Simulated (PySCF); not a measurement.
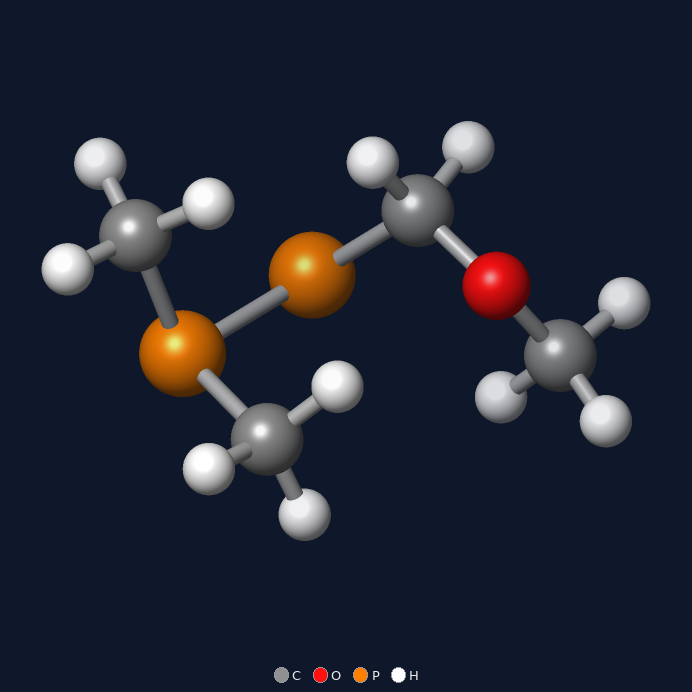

State: charge −1, singlet. The computed structure is the end point of a GFN2-xTB optimisation. No frequency run is at hand to confirm it as a minimum. Properties computed with CAM-B3LYP/def2-SVPD, gas phase (PySCF 2.14.0).

Predict the main results.

The species is C4H11OP2(-) (`COC[P-]P(C)C`).
- HOMO energy (Kohn–Sham orbital): −1.20 eV
- mean static polarisability: 127.9 bohr³

The geometry is semi-empirical. Around P such bond lengths and angles can be off by a tenth of an ångström or more and by several degrees, and values that hang on the shape move with them.

Timing: the TDDFT CAM-B3LYP/def2-SVPD run behind this (18 atoms in its input) needed 63 s of wall time on one thread of Arm Neoverse V2, with a peak memory of 1.1 GiB. The host was shared, so the time is rough.
